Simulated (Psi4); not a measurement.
## Run report: OF2 (charge +1), energy and gradient calculation

OF2, charge +1, multiplicity 2, SMILES F[O+]F, computed with SVWN5/cc-pVTZ, UKS (Psi4 1.11).

The geometry comes from this level: PBE0-D4/def2-TZVP.

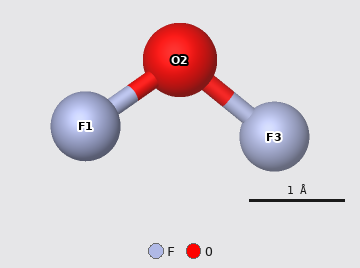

The structure as given in the input (ball-and-stick view, seen at a tilt; atoms are numbered from 1 in the order of the input). Bond lengths as drawn: F–O 1.30 Å.

### The input (job.inp)
```
memory 2.2 GB

molecule {
  1 2
  F      0.920200    -0.309010     0.473410
  O      0.000640     0.505210     0.055670
  F     -0.920840    -0.196190    -0.529090
  units angstrom
  symmetry c1
}

set {
  basis                cc-pVTZ
  reference            uks
  puream               true
  e_convergence        1e-09
  d_convergence        1e-08
  scf_type             pk
  dft_radial_points    99
  dft_spherical_points 590
  maxiter              100
}

result, w = gradient("scf", dft_functional={"name": "SVWN5", "x_functionals": {"LDA_X": {}}, "c_functionals": {"LDA_C_VWN": {}}}, return_wfn=True)
oeprop(w, "QUADRUPOLE", "MULLIKEN_CHARGES", "LOWDIN_CHARGES", title="SCF")
```

Launch command:
```bash
psi4 job.inp job.out -n 1
```

### Log
```
Psi4 1.11 release

gradient() will perform analytic gradient computation.

   => Loading Basis Set <=

    Name: CC-PVTZ
    Role: ORBITAL
    Keyword: BASIS

         ---------------------------------------------------------
                                   SCF
                              UKS Reference
                        1 Threads,   2098 MiB Core
         ---------------------------------------------------------

  ==> Geometry <==

    Molecular point group: c1
    Full point group: Cs

    Geometry (in Angstrom), charge = 1, multiplicity = 2:

       Center              X                  Y                   Z               Mass
    ------------   -----------------  -----------------  -----------------  -----------------
         F            1.035939202997    -0.282198024353     0.000000000000    18.998403162730
         O            0.028963170185     0.535757218275     0.000000000000    15.994914619570
         F           -1.060323538368    -0.168860461443    -0.000000000000    18.998403162730

  Running in c1 symmetry.

  Rotational constants: A =      2.57651  B =      0.40267  C =      0.34825 [cm^-1]
  Rotational constants: A =  77241.68809  B =  12071.77115  C =  10440.12839 [MHz]
  Nuclear repulsion =   79.155290775448890

  Charge       = 1
  Multiplicity = 2
  Electrons    = 25
  Nalpha       = 13
  Nbeta        = 12

  ==> Algorithm <==

  SCF Algorithm Type is PK.
  DIIS enabled.
  MOM disabled.
  Fractional occupation disabled.
  Guess Type is SAD.
  Energy threshold   = 1.00e-09
  Density threshold  = 1.00e-08
  Integral threshold = 1.00e-12

  ==> Primary Basis <==

  Basis Set: CC-PVTZ
    Blend: CC-PVTZ
    Number of shells: 30
    Number of basis functions: 90
    Number of Cartesian functions: 105
    Spherical Harmonics?: true
    Max angular momentum: 3

  ==> DFT Potential <==

   => LibXC <=

    Version 7.1.2

   => Composite Functional: SVWN5 <=

    Slater exchange
    Vosko, Wilk & Nusair (VWN5)

    Deriv               =              1
    GGA                 =          FALSE
    Meta                =          FALSE

    Exchange Hybrid     =          FALSE
    MP2 Hybrid          =          FALSE

   => Exchange Functionals <=

    1.0000         XC_LDA_X

   => Correlation Functionals <=

    1.0000     XC_LDA_C_VWN

   => LibXC Density Thresholds  <==

    XC_LDA_C_VWN:  1.00E-15
    XC_LDA_X:  1.00E-15

   => Molecular Quadrature <=

    Radial Scheme          =       TREUTLER
    Pruning Scheme         =           NONE
    Nuclear Scheme         =       TREUTLER

    Blocking Scheme        =         OCTREE
    BS radius alpha        =              1
    Pruning alpha          =              1
    Radial Points          =             99
    Spherical Points       =            590
    Total Points           =         166842
    Total Blocks           =           1294
    Max Points             =            256
    Max Functions          =             90
    Weights Tolerance      =       1.00E-15

  ==> Integral Setup <==

  Using in-core PK algorithm.
   Calculation information:
      Number of atoms:                   3
      Number of AO shells:              30
      Number of primitives:             78
      Number of atomic orbitals:       105
      Number of basis functions:        90

      Integral cutoff                 1.00e-12
      Number of threads:                 1

  Performing in-core PK
  Using 16773120 doubles for integral storage.
  We computed 108001 shell quartets total.
  Whereas there are 108345 unique shell quartets.

  ==> DiskJK: Disk-Based J/K Matrices <==

    J tasked:                  Yes
    K tasked:                   No
    wK tasked:                  No
    Memory [MiB]:             1478
    Schwarz Cutoff:          1E-12

  Cached 100.0% of DFT collocation blocks in 0.093 [GiB].

  Minimum eigenvalue in the overlap matrix is 6.1326697970E-03.
  Reciprocal condition number of the overlap matrix is 1.5553798891E-03.
    Using symmetric orthogonalization.

  ==> Pre-Iterations <==

  SCF Guess: Superposition of Atomic Densities via on-the-fly atomic UHF (no occupation information).

   -------------------------
    Irrep   Nso     Nmo
   -------------------------
     A         90      90
   -------------------------
    Total      90      90
   -------------------------

  ==> Iterations <==

                        Total Energy        Delta E     RMS |[F,P]|

   @UKS iter SAD:  -272.97898790300752   -2.72979e+02   0.00000e+00
   @UKS iter   1:  -272.47481312183623    5.04175e-01   4.80400e-03 ADIIS/DIIS
   @UKS iter   2:  -272.24178664742817    2.33026e-01   1.09565e-02 ADIIS/DIIS
   @UKS iter   3:  -272.50957241980063   -2.67786e-01   3.43508e-03 ADIIS/DIIS
   @UKS iter   4:  -272.53650351688407   -2.69311e-02   4.37627e-04 ADIIS/DIIS
   @UKS iter   5:  -272.53686413047859   -3.60614e-04   7.04541e-05 DIIS
   @UKS iter   6:  -272.53687612326718   -1.19928e-05   1.31446e-05 DIIS
   @UKS iter   7:  -272.53687491464842    1.20862e-06   2.48498e-05 DIIS
   @UKS iter   8:  -272.53687660664406   -1.69200e-06   2.75425e-06 DIIS
   @UKS iter   9:  -272.53687663174412   -2.51001e-08   3.27657e-07 DIIS
   @UKS iter  10:  -272.53687663236730   -6.23174e-10   8.33150e-08 DIIS
   @UKS iter  11:  -272.53687663239145   -2.41585e-11   1.81742e-08 DIIS
   @UKS iter  12:  -272.53687663239231   -8.52651e-13   3.40305e-09 DIIS
  Energy and wave function converged.

  ==> Post-Iterations <==

   Electrons on quadrature grid:
      Nalpha   =   12.9999998932 ; deviation = -1.068e-07
      Nbeta    =   11.9999999438 ; deviation = -5.619e-08
      Ntotal   =   24.9999998370 ; deviation = -1.630e-07

   @Spin Contamination Metric:   1.156990995E-03
   @S^2 Expected:                7.500000000E-01
   @S^2 Observed:                7.511569910E-01
   @S   Expected:                5.000000000E-01
   @S   Observed:                5.000000000E-01

    Orbital Energies [Eh]
    ---------------------

    Alpha Occupied:

       1A    -24.605459     2A    -24.605439     3A    -19.307766
       4A     -1.736110     5A     -1.572068     6A     -1.245119
       7A     -1.016316     8A     -0.952272     9A     -0.951937
      10A     -0.814333    11A     -0.781874    12A     -0.781241
      13A     -0.695523

    Alpha Virtual:

      14A     -0.493550    15A     -0.448280    16A      0.136480
      17A      0.150615    18A      0.152168    19A      0.271871
      20A      0.313186    21A      0.341402    22A      0.373646
      23A      0.393874    24A      0.401135    25A      0.505133
      26A      0.830200    27A      0.845136    28A      0.858104
      29A      0.931928    30A      1.070021    31A      1.377489
      32A      1.452438    33A      1.456427    34A      1.480445
      35A      1.574158    36A      1.640416    37A      1.728131
      38A      1.917505    39A      1.987029    40A      2.088825
      41A      2.133187    42A      2.299167    43A      2.959934
      44A      3.193748    45A      3.341418    46A      3.830256
      47A      3.877197    48A      3.906717    49A      3.942181
      50A      4.199887    51A      4.276316    52A      4.393378
      53A      4.483171    54A      4.615184    55A      4.618195
      56A      4.672846    57A      5.130338    58A      5.152532
      59A      5.599629    60A      5.666820    61A      5.759049
      62A      6.053855    63A      6.174474    64A      6.281147
      65A      6.283588    66A      6.285039    67A      6.286246
      68A      6.297781    69A      6.349567    70A      6.374088
      71A      6.464053    72A      6.466104    73A      6.836430
      74A      6.836757    75A      6.970464    76A      7.021495
      77A      7.393946    78A      7.564332    79A      7.647895
      80A      7.657820    81A      7.661566    82A      7.677059
      83A      8.098210    84A      8.113487    85A      8.116239
      86A      8.227110    87A      8.798895    88A      9.072361
      89A     10.365756    90A     10.776104

    Beta Occupied:

       1A    -24.597128     2A    -24.597109     3A    -19.288813
       4A     -1.717210     5A     -1.557811     6A     -1.219713
       7A     -1.001978     8A     -0.936364     9A     -0.910865
      10A     -0.786738    11A     -0.772348    12A     -0.769235

    Beta Virtual:

      13A     -0.644994    14A     -0.472804    15A     -0.428671
      16A      0.141676    17A      0.157045    18A      0.172518
      19A      0.280387    20A      0.318456    21A      0.345272
      22A      0.385406    23A      0.407324    24A      0.408541
      25A      0.508512    26A      0.840113    27A      0.862982
      28A      0.877472    29A      0.943614    30A      1.078477
      31A      1.383739    32A      1.468371    33A      1.469408
      34A      1.491788    35A      1.594471    36A      1.650992
      37A      1.733885    38A      1.936412    39A      2.005719
      40A      2.097434    41A      2.144095    42A      2.306780
      43A      3.016619    44A      3.210786    45A      3.355876
      46A      3.856419    47A      3.907762    48A      3.914957
      49A      3.951559    50A      4.219721    51A      4.310708
      52A      4.421847    53A      4.511243    54A      4.646006
      55A      4.653271    56A      4.682305    57A      5.161176
      58A      5.167691    59A      5.653681    60A      5.719395
      61A      5.784671    62A      6.085599    63A      6.190416
      64A      6.298901    65A      6.302327    66A      6.302961
      67A      6.304397    68A      6.312612    69A      6.363970
      70A      6.389407    71A      6.481478    72A      6.491010
      73A      6.845574    74A      6.857647    75A      6.991403
      76A      7.032076    77A      7.403361    78A      7.575524
      79A      7.673441    80A      7.683430    81A      7.688300
      82A      7.700176    83A      8.120907    84A      8.123191
      85A      8.140846    86A      8.234680    87A      8.811678
      88A      9.087543    89A     10.381735    90A     10.795922

    Final Occupation by Irrep:
              A
    DOCC [    12 ]
    SOCC [     1 ]
    NA   [    13 ]
    NB   [    12 ]

  @UKS Final Energy:  -272.53687663239231

   => Energetics <=

    Nuclear Repulsion Energy =             79.1552907754488899
    One-Electron Energy =                -527.7423584591697363
    Two-Electron Energy =                 203.0861007821681028
    DFT Exchange-Correlation Energy =     -27.0359097308395491
    Empirical Dispersion Energy =           0.0000000000000000
    VV10 Nonlocal Energy =                  0.0000000000000000
    Total Energy =                       -272.5368766323923069

  UHF NO Occupations:
  HONO-2 :   11  A 1.9998637
  HONO-1 :   12  A 1.9998109
  HONO-0 :   13  A 1.0000000
  LUNO+0 :   14  A 0.0001891
  LUNO+1 :   15  A 0.0001363
  LUNO+2 :   16  A 0.0001023
  LUNO+3 :   17  A 0.0000646

Computation Completed

Properties will be evaluated at   0.000000,   0.000000,   0.000000 [a0]

Properties computed using the SCF density matrix

 Multipole Moments:

 ------------------------------------------------------------------------------------
     Multipole            Electronic (a.u.)      Nuclear  (a.u.)        Total (a.u.)
 ------------------------------------------------------------------------------------

 L = 1.  Multiply by 2.5417464519 to convert [e a0] to [Debye]
 Dipole X            :         -0.0139970            0.0231422            0.0091452
 Dipole Y            :         -0.2587323            0.4280823            0.1693500
 Dipole Z            :         -0.0000000            0.0000000           -0.0000000
 Magnitude           :                                                    0.1695967

 ------------------------------------------------------------------------------------

	total time  =          7 seconds =       0.12 minutes

         ------------------------------------------------------------
                                   SCF GRAD
         ------------------------------------------------------------

  ==> Geometry <==

    Molecular point group: c1
    Full point group: Cs

    Geometry (in Angstrom), charge = 1, multiplicity = 2:

       Center              X                  Y                   Z               Mass
    ------------   -----------------  -----------------  -----------------  -----------------
         F            1.035939202997    -0.282198024353     0.000000000000    18.998403162730
         O            0.028963170185     0.535757218275     0.000000000000    15.994914619570
         F           -1.060323538368    -0.168860461443    -0.000000000000    18.998403162730

  Nuclear repulsion =   79.155290775448890

  ==> Basis Set <==

  Basis Set: CC-PVTZ
    Blend: CC-PVTZ
    Number of shells: 30
    Number of basis functions: 90
    Number of Cartesian functions: 105
    Spherical Harmonics?: true
    Max angular momentum: 3

  ==> DirectJKGrad: Integral-Direct SCF Gradients <==

    Gradient:                    1
    J tasked:                  Yes
    K tasked:                   No
    wK tasked:                  No
    Integrals threads:           1
    Schwarz Cutoff:          1E-12

  ==> DFT Potential <==

   => LibXC <=

    Version 7.1.2

   => Composite Functional: SVWN5 <=

    Slater exchange
    Vosko, Wilk & Nusair (VWN5)

    Deriv               =              1
    GGA                 =          FALSE
    Meta                =          FALSE

    Exchange Hybrid     =          FALSE
    MP2 Hybrid          =          FALSE

   => Exchange Functionals <=

    1.0000         XC_LDA_X

   => Correlation Functionals <=

    1.0000     XC_LDA_C_VWN

   => LibXC Density Thresholds  <==

    XC_LDA_C_VWN:  1.00E-15
    XC_LDA_X:  1.00E-15

   => Molecular Quadrature <=

    Radial Scheme          =       TREUTLER
    Pruning Scheme         =           NONE
    Nuclear Scheme         =       TREUTLER

    Blocking Scheme        =         OCTREE
    BS radius alpha        =              1
    Pruning alpha          =              1
    Radial Points          =             99
    Spherical Points       =            590
    Total Points           =         166842
    Total Blocks           =           1294
    Max Points             =            256
    Max Functions          =             90
    Weights Tolerance      =       1.00E-15

  -Total Gradient:
     Atom            X                  Y                   Z
    ------   -----------------  -----------------  -----------------
       1       -0.014567442523     0.009250138133    -0.000000000000
       2       -0.000915826933    -0.016873043680     0.000000000000
       3        0.015483546950     0.007628046455     0.000000000000

	total time  =          6 seconds =       0.10 minutes

Properties will be evaluated at   0.000000,   0.000000,   0.000000 [a0]

Properties computed using the SCF density matrix

 Multipole Moments:

 ------------------------------------------------------------------------------------
     Multipole            Electronic (a.u.)      Nuclear  (a.u.)        Total (a.u.)
 ------------------------------------------------------------------------------------

 L = 1.  Multiply by 2.5417464519 to convert [e a0] to [Debye]
 Dipole X            :         -0.0139970            0.0231422            0.0091452
 Dipole Y            :         -0.2587323            0.4280823            0.1693500
 Dipole Z            :         -0.0000000            0.0000000           -0.0000000
 Magnitude           :                                                    0.1695967

 L = 2.  Multiply by 1.3450342976 to convert [e a0^2] to [Debye ang]
 Quadrupole XX       :        -77.4879880           70.6492869           -6.8387011
 Quadrupole XY       :          3.0846524           -3.1978944           -0.1132420
 Quadrupole XZ       :         -0.0000000            0.0000000            0.0000000
 Quadrupole YY       :        -20.6030511           11.6760700           -8.9269811
 Quadrupole YZ       :         -0.0000000            0.0000000           -0.0000000
 Quadrupole ZZ       :         -9.4005023            0.0000000           -9.4005023
 Traceless XX        :        -41.6574742           43.2075013            1.5500271
 Traceless YY        :         15.2274627          -15.7657156           -0.5382529
 Traceless ZZ        :         26.4300115          -27.4417856           -1.0117741

 ------------------------------------------------------------------------------------
  Mulliken Charges: (a.u.)
   Center  Symbol    Alpha    Beta     Spin     Total
       1     F     4.47934  4.25606  0.22328  0.26461
       2     O     4.04133  3.48789  0.55344  0.47078
       3     F     4.47934  4.25605  0.22328  0.26461

   Total alpha = 13.00000, Total beta = 12.00000, Total charge =  1.00000

  Lowdin Charges: (a.u.)
   Center  Symbol    Alpha    Beta     Spin     Total
       1     F     4.44384  4.21671  0.22712  0.33945
       2     O     4.11233  3.56658  0.54575  0.32109
       3     F     4.44383  4.21671  0.22713  0.33946

  Total alpha = 13.00000, Total beta = 12.00000, Total charge =  1.00000

    Psi4 run time: 0:00:12.58
```

### Results in brief

| quantity | value |
| --- | --- |
| outcome | converged |
| total energy | −272.536877 hartree |
| basis functions | 90 |
| largest force | 0.888 eV/Å |
| ⟨S²⟩ | 0.751 |
| hardware | 1 thread of Intel Xeon (Granite Rapids), 32 GiB of memory available, shared host |
| wall time | 14 s |
| peak memory | 0.45 GiB |
